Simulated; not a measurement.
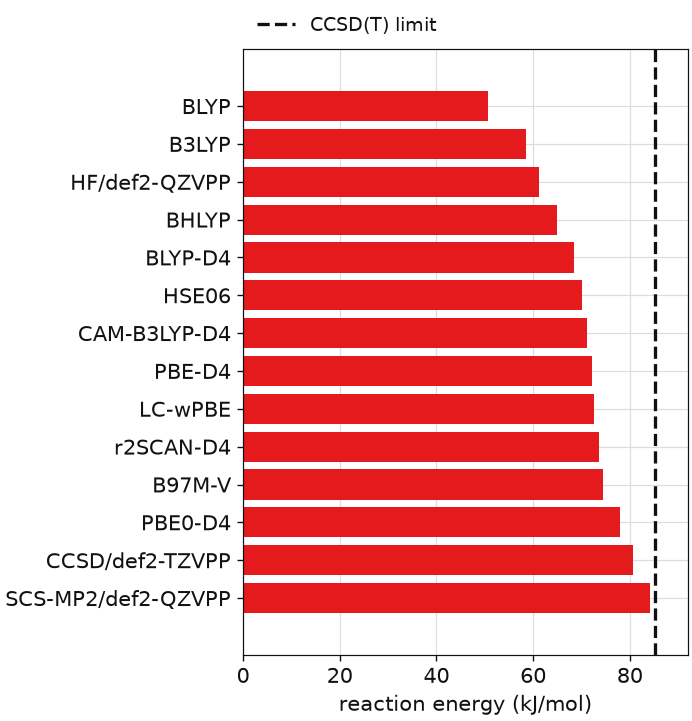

Electronic reaction energy of C₂H₉NSSi (NCC([SiH3])S) + H₂O (O) → CH₆OSSi (OC([SiH3])S) + CH₅N (CN) (SMILES in brackets) at several levels (functionals in def2-TZVPP unless a basis is named), isolated molecules at PBE0-D4 triple-zeta geometries, minima by their frequencies, no zero-point or thermal terms. The line is frozen-core CCSD(T) at the basis limit (MP2 extrapolated from triple and quadruple zeta, plus CCSD(T) less MP2 in a smaller set). No dispersion term is added to BLYP, B3LYP, BHLYP, HSE06 and LC-wPBE. The distance of CCSD/def2-TZVPP and SCS-MP2/def2-QZVPP to the limit includes basis error.

> What do zero-point energy and temperature add?

Zero-point change 0.7 kJ/mol; at 298.15 K and 1 bar the CCSD(T) limit plus thermal terms gives an enthalpy of reaction of 84.4 and a free energy of 76.5 kJ/mol (harmonic PBE0-D4 modes, ideal gas).

> What range do the values span, the line included?

From 50.8 kJ/mol (BLYP) to 85.1 kJ/mol (CCSD(T) limit).

Caveats: one conformer of each flexible molecule.
